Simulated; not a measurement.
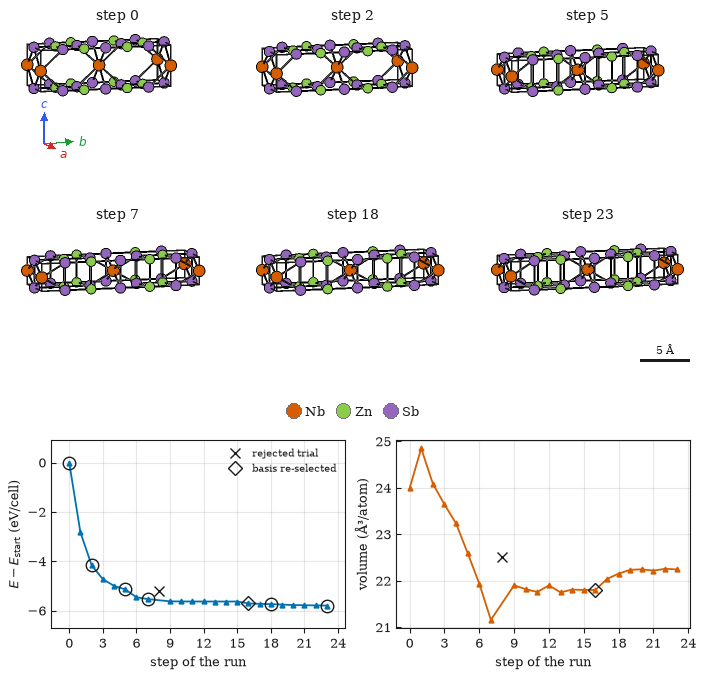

Frames of a relaxation of a crystal of NbZn2Sb3 (built on the SrCu2O3-65 type type), marked on the history of the run. Style: ball-and-stick. Shown: the conventional cell (2 times the calculation's cell), slightly off an axis. Lengths and directions refer to the drawn axes.

The calculation used DFT, PBEsol, plane waves, PAW.

Input
```yaml
crystal:
  lattice:
    - [2.40136649, -6.99670337, 0.0]
    - [2.40136649, 6.99670337, 0.0]
    - [0.0, 0.0, 4.28373419]
  atoms:
    - { symbol: Nb, position: [0.0, 0.0, 0.5] }
    - { symbol: Zn, position: [0.66521986, 0.33478014, 0.0] }
    - { symbol: Zn, position: [0.33478014, 0.66521986, 0.0] }
    - { symbol: Sb, position: [0.17026452, 0.82973548, 0.0] }
    - { symbol: Sb, position: [0.82973548, 0.17026452, 0.0] }
    - { symbol: Sb, position: [0.5, 0.5, 0.0] }
kpoints:
  mp_grid: { grid: [6, 6, 6] }
hamiltonian:
  xc: pbesol
scf:
  occupations: { method: fermi_dirac, width: 0.03 }
relax:
  f_tol: 0.01
  cell: {}
  max_steps: 120
```

Launched with:
```bash
dft run input.yaml --threads 2 --pin off --max-ram 2211MiB --backend cpu --events-out ev --progress --plain --runs-dir out
```

### What happens along the run?

The run was cut off at its time limit before the relaxation converged, so the last structure is only a point on the way. Over 21 accepted moves (23 points after the start) the energy falls by 5.793 eV per cell of the calculation. The largest force component goes from 4.2 to 0.026 eV/Å. The pressure goes from 13.73 to 0.02 GPa. The line search rejected the trial step at point 8 of the run. The SCF was repeated once at an unchanged geometry on a basis and grid sized afresh for the cell, which shifted the energy by 75.6 meV per cell of the calculation at most. The largest moves relative to the cell, 0.66 Å, are those of Zn2 and Zn3. Zn3 goes along +b. By element the largest moves are Zn 0.66 Å, Sb 0.54 Å. Nb stays in place. The drawn cell changes as follows: a 4.803 → 4.934 Å (+2.7 %), b 13.993 → 17.921 Å (+28.1 %), c 4.284 → 3.019 Å (−29.5 %); the volume changes by −7.3 %. Near-neighbour distances that change, for instance: Zn2–Sb6 2.312 → 3.621 Å, Sb4–Sb4 4.284 → 3.019 Å, Zn2–Zn2 4.284 → 3.019 Å, Nb1–Nb1 4.284 → 3.019 Å. Among the angles between lasting bonds that change: Sb5–Zn3–Sb5 176.6° → 131.4°, Zn2–Sb4–Zn2 176.6° → 131.4°, Sb4–Zn3–Sb5 88.3° → 114.3°. The space group stays Cmmm (No. 65). From step 0 to 2: Sb atoms move most (0.35 Å), volume +0.4 %, energy −4.156 eV per cell of the calculation. From step 2 to 5: Zn atoms move most (0.14 Å), volume −6.2 %, energy −0.981 eV per cell of the calculation. From step 5 to 7: Sb atoms move most (0.07 Å), volume −6.4 %, energy −0.391 eV per cell of the calculation. From step 7 to 18: Zn atoms move most (0.04 Å), volume +4.7 %, energy −0.206 eV per cell of the calculation. From step 18 to 23: Zn atoms move most (0.32 Å), volume +0.4 %, energy −59.2 meV per cell of the calculation.

```
step  E − E(0), meV/atom  largest force component, eV/Å  pressure, GPa  volume, Å³/atom                      note
   0                0.00                         4.2162          13.73           23.991                          
   1             -470.71                         2.1554           3.01           24.852                          
   2             -692.63                         0.7812           2.45           24.095                          
   3             -787.01                         0.4365           1.78           23.646                          
   4             -831.96                         0.2999           0.13           23.237                          
   5             -856.21                         0.1106           1.03           22.599                          
   6             -908.90                         0.5070           1.11           21.943                          
   7             -921.38                         0.3626           3.29           21.160                          
   8             -867.61                         1.4685          -3.21           22.522                  rejected
   9             -936.82                         0.0983          -0.50           21.904                          
  10             -937.57                         0.0255          -0.09           21.821                          
  11             -937.80                         0.0156           0.14           21.760                          
  12             -937.80                         0.0114          -0.40           21.902                          
  13             -938.00                         0.0072           0.23           21.753                          
  14             -938.06                         0.0039          -0.03           21.812                          
  15             -938.07                         0.0003           0.00           21.804                          
  16             -950.67                         0.0115           0.99           21.804  same geometry, new basis
  17             -953.95                         0.0158           0.24           22.040                          
  18             -955.64                         0.0227           0.01           22.157                          
  19             -958.71                         0.0396          -0.24           22.237                          
  20             -962.04                         0.0804          -0.14           22.249                          
  21             -963.13                         0.1746           0.36           22.221                          
  22             -964.11                         0.0725          -0.12           22.259                          
  23             -965.50                         0.0263           0.02           22.247
```

The PBEsol relaxation behind this (6 atoms in its input) was stopped at its time limit after 9.3 min of wall time on 2 threads of Intel Xeon at 2.5 GHz (Skylake/Cascade Lake), with a peak memory of 0.68 GiB. The host was shared with other jobs. The program was a development build.
